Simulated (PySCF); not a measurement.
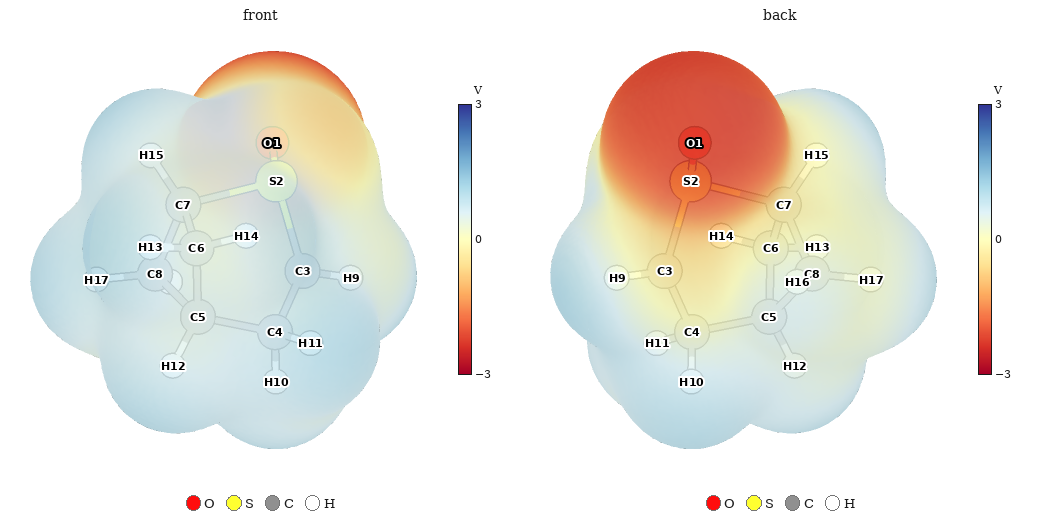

*C₆H₉OS (doublet). The electrostatic potential painted on the density surface at 0.002 e/bohr³, seen from the front and from behind; the colour scale runs from red (negative) to blue (positive).*

Geometry: GFN2-xTB.

Level of theory: UKS B3LYP, pcH-1 on C H O S, non-relativistic, mean-field spin-orbit, GIAO (PySCF).

Input file:

```
{"job": {"kind": "epr", "basis": "pcH-1"}, "charge": 0, "multiplicity": 2}
O      1.256903     2.213384     1.666185
S      0.831764     0.817371     1.537739
C      1.673289     0.112283     0.180745
C      1.038498    -0.908763    -0.681042
C     -0.467322    -0.672641    -0.779830
C     -1.127881    -0.774095     0.606525
C     -0.862052     0.720192     0.758242
C     -0.776563     0.835882    -0.759519
H      2.742957     0.230096     0.181692
H      1.495888    -0.856420    -1.675734
H      1.222132    -1.929176    -0.312133
H     -0.906709    -1.264484    -1.582644
H     -2.188462    -1.015539     0.555618
H     -0.643765    -1.426441     1.332407
H     -1.538204     1.354577     1.325196
H     -0.016101     1.505447    -1.156927
H     -1.741370     1.070357    -1.206428
```

Run with:

```sh
OMP_NUM_THREADS=1 python probes_run.py task.json out
```

> Where is the surface potential most negative and most positive?

The most negative region (about −2.2 V, or −51 kcal/mol for a unit charge) lies over O1, the most positive (about +1.0 V, or +23 kcal/mol for a unit charge) over H9 and H13. O1 is a likely acceptor of a hydrogen bond.

The PySCF run behind this (17 atoms in its input) took 2 min on one thread of Arm Neoverse V2, with a peak memory of 0.97 GiB. The host was shared with other jobs.
